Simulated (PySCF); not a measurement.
# H6OSeSi2: core binding energies at several levels of theory, part 3 of 4

PySCF 2.14.0. Atoms count from 0. The steps go on from the part before.

**8. Core-electron binding energies: SCAN, X2C**

Job settings and geometry (Å):

```
{"job": {"kind": "xps", "basis": "pcX-1"}, "charge": 0, "multiplicity": 1}
O     -2.188122     0.271011     0.799905
Si    -0.934173     0.373856    -0.300094
Si     0.905876    -0.789012     0.544358
Se     2.584147    -0.519416    -1.004018
H     -3.015882     0.697777     0.558783
H     -1.303036    -0.213526    -1.627753
H     -0.521019     1.796462    -0.542235
H      1.323296    -0.324628     1.902413
H      0.679413    -2.264104     0.580126
H      2.519907     0.950452    -0.932562
```

With the program's defaults for keys left out, this is: delta-SCF UKS SCAN, pcX-1 on the ionised atom, pcseg-1 elsewhere, spin-free X2C.

The program printed:

```text
ground state, core basis on atom 0 (O), 117 functions
  cycle   1  E = -3082.27442320  |g| = 8.14e-01
  cycle   2  E = -3081.87771589  |g| = 1.63e+00
  cycle   3  E = -3082.38988319  |g| = 1.30e-01
  cycle   4  E = -3082.39291258  |g| = 6.94e-02
  cycle   5  E = -3082.39449385  |g| = 1.51e-02
  cycle   6  E = -3082.39456641  |g| = 4.17e-03
  cycle   7  E = -3082.39457433  |g| = 1.48e-03
  cycle   8  E = -3082.39457371  |g| = 2.96e-04
  E(ground) = -3082.46589747 Eh
hole in O 1s of atom 0
  cycle   1  E = -3061.79135747  |g| = 2.21e+00
  cycle   2  E = -3059.34219012  |g| = 2.58e+00
  cycle   3  E = -3062.15363647  |g| = 7.94e-01
  cycle   4  E = -3062.50630172  |g| = 3.56e-01
  cycle   5  E = -3062.57621865  |g| = 1.60e-01
  cycle   6  E = -3062.59442981  |g| = 4.45e-02
  cycle   7  E = -3062.59595582  |g| = 8.63e-03
  cycle   8  E = -3062.59600844  |g| = 3.09e-03
  cycle   9  E = -3062.59601437  |g| = 9.63e-04
  cycle  10  E = -3062.59601487  |g| = 1.99e-04
  E(ion) = -3062.66920327 Eh   <S^2> = 0.7614   hole on atom = 1.000   binding energy = 538.695 eV
ground state, core basis on atom 1 (Si), 129 functions
  cycle   1  E = -3082.49014406  |g| = 1.82e-01
  cycle   2  E = -3082.49023381  |g| = 3.35e-02
  cycle   3  E = -3082.49021283  |g| = 2.37e-02
  cycle   4  E = -3082.49026871  |g| = 1.18e-02
  cycle   5  E = -3082.49029883  |g| = 6.83e-04
  cycle   6  E = -3082.49029752  |g| = 1.52e-04
  E(ground) = -3082.52208754 Eh
hole in Si 1s of atom 1
  cycle   1  E = -3013.54150079  |g| = 4.35e+00
  cycle   2  E = -3012.22823146  |g| = 2.40e+00
  cycle   3  E = -3004.82606130  |g| = 2.67e+00
  cycle   4  E = -3014.08176145  |g| = 1.06e+00
  cycle   5  E = -3014.57081775  |g| = 2.70e-01
  cycle   6  E = -3014.59683877  |g| = 8.67e-02
  cycle   7  E = -3014.60223200  |g| = 2.97e-02
  cycle   8  E = -3014.60278307  |g| = 1.30e-02
  cycle   9  E = -3014.60288134  |g| = 3.84e-03
  cycle  10  E = -3014.60289367  |g| = 9.05e-04
  cycle  11  E = -3014.60289442  |g| = 3.11e-04
  E(ion) = -3014.64304872 Eh   <S^2> = 0.7522   hole on atom = 1.000   binding energy = 1847.083 eV
hole in Si 2p of atom 1
  cycle   1  E = -3078.19871296  |g| = 1.23e+00
  cycle   2  E = -3076.83332464  |g| = 1.52e+00
  cycle   3  E = -3078.21165790  |g| = 6.36e-01
  cycle   4  E = -3078.51052133  |g| = 1.42e-01
  cycle   5  E = -3078.51373730  |g| = 1.58e-01
  cycle   6  E = -3078.52376277  |g| = 3.54e-02
  cycle   7  E = -3078.52430402  |g| = 1.04e-02
  cycle   8  E = -3078.52439425  |g| = 2.23e-03
  cycle   9  E = -3078.52439852  |g| = 8.56e-04
  cycle  10  E = -3078.52439798  |g| = 2.23e-04
  E(ion) = -3078.56750046 Eh   <S^2> = 0.7512   hole on atom = 1.002   binding energy = 107.610 eV
  2p3/2 = 107.362 eV   2p1/2 = 107.984 eV
ground state, core basis on atom 2 (Si), 129 functions
  cycle   1  E = -3082.48729736  |g| = 1.82e-01
  cycle   2  E = -3082.48731146  |g| = 4.29e-02
  cycle   3  E = -3082.48718434  |g| = 4.90e-02
  cycle   4  E = -3082.48772424  |g| = 1.15e-02
  cycle   5  E = -3082.48774676  |g| = 2.45e-03
  cycle   6  E = -3082.48774516  |g| = 2.47e-04
  E(ground) = -3082.52061066 Eh
hole in Si 1s of atom 2
  cycle   1  E = -3013.54182950  |g| = 4.35e+00
  cycle   2  E = -3013.37150781  |g| = 2.22e+00
  cycle   3  E = -3013.91080170  |g| = 9.42e-01
  cycle   4  E = -3014.50432580  |g| = 3.82e-01
  cycle   5  E = -3014.61091200  |g| = 8.94e-02
  cycle   6  E = -3014.61538190  |g| = 4.12e-02
  cycle   7  E = -3014.61652526  |g| = 1.15e-02
  cycle   8  E = -3014.61658840  |g| = 5.13e-03
  cycle   9  E = -3014.61659938  |g| = 1.63e-03
  cycle  10  E = -3014.61659887  |g| = 3.87e-04
  E(ion) = -3014.65822286 Eh   <S^2> = 0.7528   hole on atom = 1.000   binding energy = 1846.630 eV
hole in Si 2p of atom 2
  cycle   1  E = -3078.19723803  |g| = 1.23e+00
  cycle   2  E = -3077.82481340  |g| = 1.25e+00
  cycle   3  E = -3078.41811187  |g| = 3.78e-01
  cycle   4  E = -3078.52544947  |g| = 1.14e-01
  cycle   5  E = -3078.53417173  |g| = 3.59e-02
  cycle   6  E = -3078.53501723  |g| = 1.05e-02
  cycle   7  E = -3078.53506901  |g| = 4.93e-03
  cycle   8  E = -3078.53507509  |g| = 1.62e-03
  cycle   9  E = -3078.53507833  |g| = 3.54e-04
  E(ion) = -3078.58020459 Eh   <S^2> = 0.7532   hole on atom = 1.002   binding energy = 107.224 eV
  2p3/2 = 106.967 eV   2p1/2 = 107.590 eV
```

Run time: 19 s. Hardware: 1 thread of Arm Neoverse V1, shared host; peak memory 0.39 GiB.

Binding energies by hole, beside the orbital energy of the ground state; the difference holds orbital relaxation and, for a density functional, its self-interaction error:

| hole | stands for | environment | ΔSCF (eV; 2p as the shell's mean) | −ε (eV) | ⟨S²⟩ |
| --- | --- | --- | --- | --- | --- |
| O1s on O0 | O0 | oxygen bonded to Si, H | 538.70 | 516.6 | 0.761 |
| Si1s on Si1 | Si1 | silicon bonded to O, Si, 2 H | 1847.08 | 1794.0 | 0.752 |
| Si2p on Si1 | Si1 | silicon bonded to O, Si, 2 H | 107.57 | 96.8 | 0.751 |
| Si1s on Si2 | Si2 | silicon bonded to Se, Si, 2 H | 1846.63 | 1793.9 | 0.753 |
| Si2p on Si2 | Si2 | silicon bonded to Se, Si, 2 H | 107.17 | 96.8 | 0.753 |

With the spin-orbit splitting: Si1 2p3/2 107.36, 2p1/2 107.98 eV; Si2 2p3/2 106.97, 2p1/2 107.59 eV. The table gives each 2p level as the mean over the whole 2p shell (two parts 2p3/2, one part 2p1/2), which differs a little from the single hole in the log.

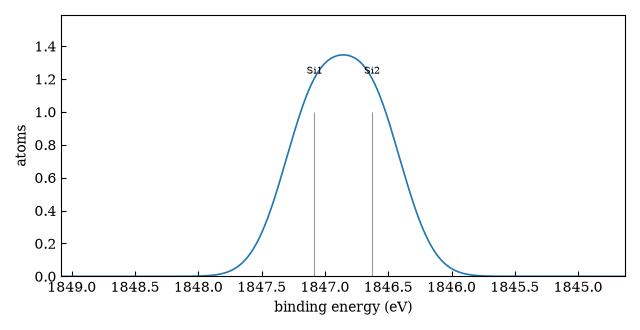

The Si1s photoelectron lines, weighted by the number of atoms. Lines are broadened to a width of 0.60 eV (Gaussian).

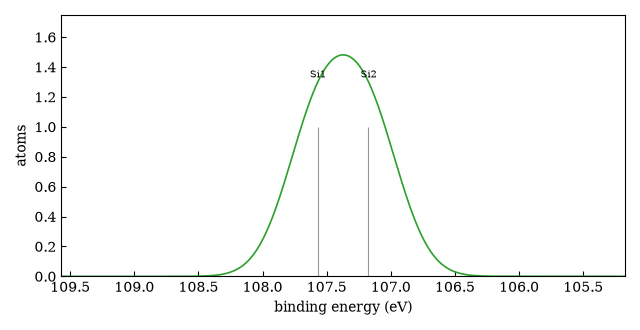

The Si2p photoelectron lines, weighted by the number of atoms. Lines are broadened to a width of 0.60 eV (Gaussian).

**9. X-ray photoelectron lines: SCAN, X2C**

Same as in step 8 but for these lines:

```diff
@@ -1,2 +1,2 @@
-{"job": {"kind": "xps", "basis": "pcX-1"}, "charge": 0, "multiplicity": 1}
+{"job": {"kind": "xps", "basis": "def2-TZVP"}, "charge": 0, "multiplicity": 1}
 O     -2.188122     0.271011     0.799905
```

Level: delta-SCF UKS SCAN, def2-TZVP on the ionised atom, pcseg-1 elsewhere, spin-free X2C.

The program printed:

```text
ground state, core basis on atom 0 (O), 124 functions
  cycle   1  E = -3082.31175272  |g| = 8.34e-01
  cycle   2  E = -3081.84943608  |g| = 1.72e+00
  cycle   3  E = -3082.43572079  |g| = 1.35e-01
  cycle   4  E = -3082.43897513  |g| = 7.59e-02
  cycle   5  E = -3082.44089344  |g| = 1.51e-02
  cycle   6  E = -3082.44097075  |g| = 3.74e-03
  cycle   7  E = -3082.44097510  |g| = 1.27e-03
  cycle   8  E = -3082.44097591  |g| = 2.83e-04
  E(ground) = -3082.51281975 Eh
hole in O 1s of atom 0
  cycle   1  E = -3061.82991541  |g| = 2.13e+00
  cycle   2  E = -3059.41586194  |g| = 2.35e+00
  cycle   3  E = -3062.11059368  |g| = 8.59e-01
  cycle   4  E = -3062.56541607  |g| = 2.93e-01
  cycle   5  E = -3062.60197836  |g| = 1.60e-01
  cycle   6  E = -3062.61966570  |g| = 4.08e-02
  cycle   7  E = -3062.62097902  |g| = 8.03e-03
  cycle   8  E = -3062.62102193  |g| = 2.77e-03
  cycle   9  E = -3062.62102716  |g| = 1.10e-03
  cycle  10  E = -3062.62102779  |g| = 2.19e-04
  E(ion) = -3062.69464003 Eh   <S^2> = 0.7612   hole on atom = 1.000   binding energy = 539.280 eV
ground state, core basis on atom 1 (Si), 126 functions
  cycle   1  E = -3082.44229939  |g| = 9.01e-02
  cycle   2  E = -3082.43956709  |g| = 1.48e-01
  cycle   3  E = -3082.44353456  |g| = 1.62e-02
  cycle   4  E = -3082.44357977  |g| = 2.58e-03
  cycle   5  E = -3082.44357536  |g| = 9.85e-04
  cycle   6  E = -3082.44357821  |g| = 3.31e-04
  E(ground) = -3082.47624868 Eh
hole in Si 1s of atom 1
  cycle   1  E = -3013.47612510  |g| = 2.95e+00
  cycle   2  E = -3012.03783572  |g| = 2.10e+00
  cycle   3  E = -3010.11722031  |g| = 1.93e+00
  cycle   4  E = -3014.13122660  |g| = 7.66e-01
  cycle   5  E = -3014.37352637  |g| = 3.36e-01
  cycle   6  E = -3014.41531857  |g| = 5.92e-02
  cycle   7  E = -3014.41795791  |g| = 2.62e-02
  cycle   8  E = -3014.41840652  |g| = 8.23e-03
  cycle   9  E = -3014.41845328  |g| = 2.07e-03
  cycle  10  E = -3014.41845497  |g| = 3.68e-04
  E(ion) = -3014.45906754 Eh   <S^2> = 0.7520   hole on atom = 1.000   binding energy = 1850.842 eV
hole in Si 2p of atom 1
  cycle   1  E = -3078.15229496  |g| = 1.18e+00
  cycle   2  E = -3076.68960546  |g| = 1.51e+00
  cycle   3  E = -3078.16261251  |g| = 6.21e-01
  cycle   4  E = -3078.46291588  |g| = 1.26e-01
  cycle   5  E = -3078.46617544  |g| = 1.34e-01
  cycle   6  E = -3078.47415619  |g| = 4.12e-02
  cycle   7  E = -3078.47484330  |g| = 1.04e-02
  cycle   8  E = -3078.47492510  |g| = 2.16e-03
  cycle   9  E = -3078.47492807  |g| = 8.08e-04
  cycle  10  E = -3078.47493021  |g| = 2.14e-04
  E(ion) = -3078.52021617 Eh   <S^2> = 0.7512   hole on atom = 1.003   binding energy = 107.649 eV
  2p3/2 = 107.409 eV   2p1/2 = 108.021 eV
ground state, core basis on atom 2 (Si), 126 functions
  cycle   1  E = -3082.43565339  |g| = 4.22e-02
  cycle   2  E = -3082.43566349  |g| = 2.91e-02
  cycle   3  E = -3082.43581771  |g| = 1.09e-02
  cycle   4  E = -3082.43585720  |g| = 1.71e-03
  cycle   5  E = -3082.43586283  |g| = 5.93e-04
  cycle   6  E = -3082.43586269  |g| = 2.86e-04
  E(ground) = -3082.46953878 Eh
hole in Si 1s of atom 2
  cycle   1  E = -3013.47090115  |g| = 2.95e+00
  cycle   2  E = -3013.10860932  |g| = 1.89e+00
  cycle   3  E = -3013.78553755  |g| = 8.57e-01
  cycle   4  E = -3014.37598147  |g| = 2.51e-01
  cycle   5  E = -3014.42071409  |g| = 7.70e-02
  cycle   6  E = -3014.42473915  |g| = 2.58e-02
  cycle   7  E = -3014.42513868  |g| = 1.05e-02
  cycle   8  E = -3014.42519354  |g| = 3.78e-03
  cycle   9  E = -3014.42519942  |g| = 1.17e-03
  cycle  10  E = -3014.42520232  |g| = 4.62e-04
  E(ion) = -3014.46723795 Eh   <S^2> = 0.7528   hole on atom = 1.000   binding energy = 1850.437 eV
hole in Si 2p of atom 2
  cycle   1  E = -3078.14461001  |g| = 1.18e+00
  cycle   2  E = -3077.66892953  |g| = 1.24e+00
  cycle   3  E = -3078.32812172  |g| = 4.25e-01
  cycle   4  E = -3078.46796597  |g| = 1.16e-01
  cycle   5  E = -3078.47659043  |g| = 4.42e-02
  cycle   6  E = -3078.47786549  |g| = 1.26e-02
  cycle   7  E = -3078.47793673  |g| = 4.50e-03
  cycle   8  E = -3078.47794523  |g| = 1.72e-03
  cycle   9  E = -3078.47794662  |g| = 3.58e-04
  E(ion) = -3078.52480339 Eh   <S^2> = 0.7529   hole on atom = 1.003   binding energy = 107.342 eV
  2p3/2 = 107.093 eV   2p1/2 = 107.705 eV
```

Wall time 21 s (1 thread of Arm Neoverse V1, shared host); peak memory 0.39 GiB.

Binding energies by hole, beside the orbital energy of the ground state; the difference holds orbital relaxation and, for a density functional, its self-interaction error:

| hole | stands for | environment | ΔSCF (eV; 2p as the shell's mean) | −ε (eV) | ⟨S²⟩ |
| --- | --- | --- | --- | --- | --- |
| O1s on O0 | O0 | oxygen bonded to Si, H | 539.28 | 516.8 | 0.761 |
| Si1s on Si1 | Si1 | silicon bonded to O, Si, 2 H | 1850.84 | 1794.9 | 0.752 |
| Si2p on Si1 | Si1 | silicon bonded to O, Si, 2 H | 107.61 | 96.8 | 0.751 |
| Si1s on Si2 | Si2 | silicon bonded to Se, Si, 2 H | 1850.44 | 1794.9 | 0.753 |
| Si2p on Si2 | Si2 | silicon bonded to Se, Si, 2 H | 107.30 | 96.8 | 0.753 |

With the spin-orbit splitting: Si1 2p3/2 107.41, 2p1/2 108.02 eV; Si2 2p3/2 107.09, 2p1/2 107.71 eV. The table gives each 2p level as the mean over the whole 2p shell (two parts 2p3/2, one part 2p1/2), which differs a little from the single hole in the log.

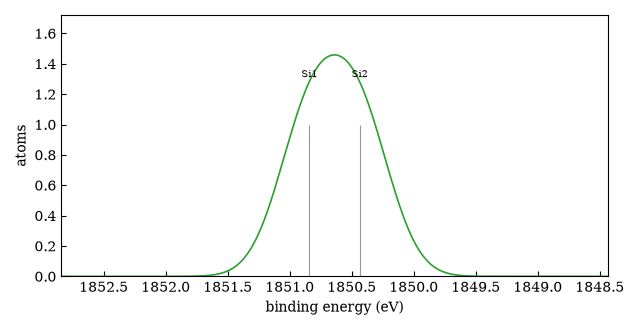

The Si1s photoelectron lines, weighted by the number of atoms. Lines are broadened to a width of 0.60 eV (Gaussian).

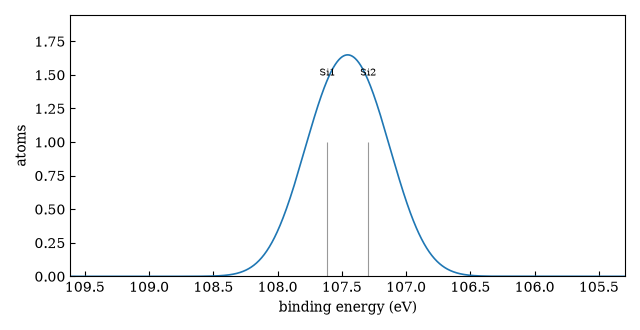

The Si2p photoelectron lines, weighted by the number of atoms. Lines are broadened to a width of 0.60 eV (Gaussian).

(Part 3 of 4 ends here.)
